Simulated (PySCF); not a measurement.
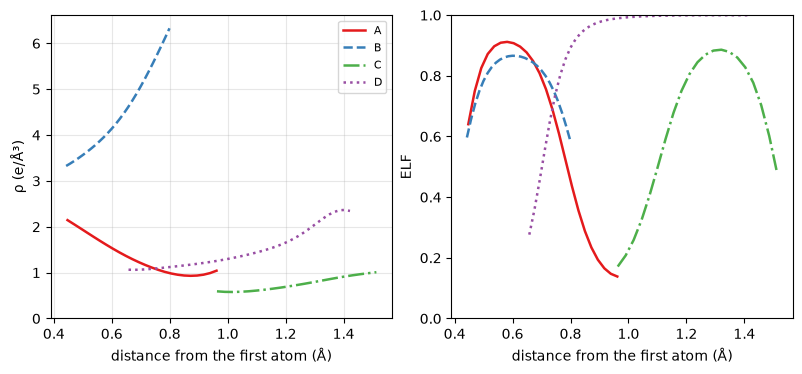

Figure. C3H3NiO3P (SMILES [O+]#[C-]->[Ni](<-[PH3])(<-[C-]#[O+])<-[C-]#[O+]). Total electron density and ELF along straight lines between neighbouring atoms. The curves leave out the atomic cores.

Geometry: PBE0-D3(BJ)/def2-SVP.

Theory: wB97X-D/def2-SVPD, SCF density, gas phase in PySCF 2.14.0.

```yaml
atoms:
  - { symbol: Ni, position_ang: [-0.0107, -0.0057, -0.6112] }
  - { symbol: P, position_ang: [0.0207, -0.0127, 1.5898] }
  - { symbol: H, position_ang: [0.6467, 1.0433, 2.3078] }
  - { symbol: H, position_ang: [0.6430, -1.0723, 2.3061] }
  - { symbol: H, position_ang: [-1.1880, -0.0103, 2.3391] }
  - { symbol: C, position_ang: [1.6963, -0.0154, -1.1461] }
  - { symbol: O, position_ang: [2.7802, -0.0233, -1.5048] }
  - { symbol: C, position_ang: [-0.8494, 1.4885, -1.1296] }
  - { symbol: O, position_ang: [-1.3712, 2.4394, -1.4859] }
  - { symbol: C, position_ang: [-0.8682, -1.4874, -1.1356] }
  - { symbol: O, position_ang: [-1.4013, -2.4296, -1.4988] }
```

### Which curve belongs to which contact (C–Ni, C–O, Ni–P and P–H)? The first atom named is at distance zero.

Curve A: C–Ni (1.79 Å): ρ at the midpoint is about 0.94 e/Å³; the ELF peaks at about 0.90 in the valence shell of C, 0.6 Å from its nucleus, and is about 0.20 at the midpoint. Curve B: C–O (1.14 Å): ρ at the midpoint is about 3.9 e/Å³; the ELF peaks at about 0.85 between the atoms (a short, multiple covalent bond). Curve C: Ni–P (2.20 Å): ρ is about 0.61 e/Å³ halfway; the ELF peaks at about 0.90 between the atoms. Curve D: P–H (1.42 Å): the density is about 1.1 e/Å³ at the midpoint; the ELF climbs to about 1 towards the hydrogen, as it does in any bond to H.

Timing: the TDDFT wB97X-D/def2-SVPD run behind this (11 atoms in its input) needed 86 s (wall time) on one thread of Arm Neoverse V2, with a peak memory of 0.98 GiB. The host was shared, so the time is rough.
